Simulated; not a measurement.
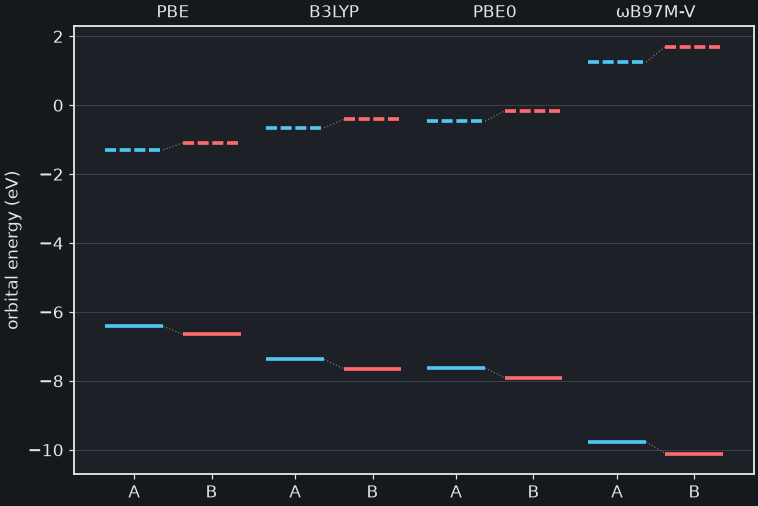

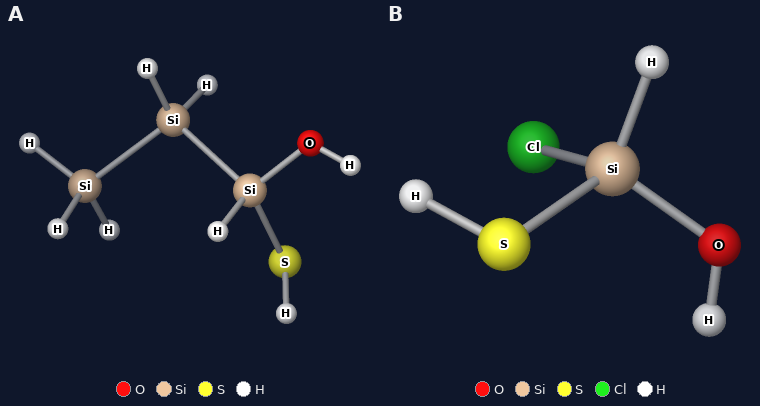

One change: A, Si₃H₈SO (SMILES O[Si@H](S)[SiH2][SiH3]), becomes B, SiH₃SOCl (SMILES O[Si@H](S)Cl). Si₂H₅ on Si is replaced by Cl. HOMO (solid) and LUMO (dashed) computed in def2-TZVPP at PBE0-D4/def2-TZVP geometries, both minima by their frequencies, gas phase. Empty levels above zero depend strongly on the basis.

Question: What does the change do to HOMO and LUMO?

Answer: PBE: the HOMO falls by 0.23 eV, the LUMO rises by 0.20 eV, and the separation goes from 5.12 to 5.55 eV. B3LYP: the HOMO falls by 0.27 eV, the LUMO rises by 0.24 eV, and the separation goes from 6.73 to 7.23 eV. PBE0: the HOMO falls by 0.28 eV, the LUMO rises by 0.30 eV, and the separation goes from 7.16 to 7.74 eV. ωB97M-V: the HOMO falls by 0.34 eV, the LUMO rises by 0.45 eV, and the separation goes from 11.02 to 11.81 eV.

Question: Do the functionals agree on the effect?

Answer: They agree on the direction for both levels; the HOMO shift lies between −0.34 and −0.23 eV and the LUMO shift between 0.20 and 0.45 eV, while the separations themselves differ by up to 6.3 eV between functionals.

Known limits of this run: one conformer of each flexible molecule.
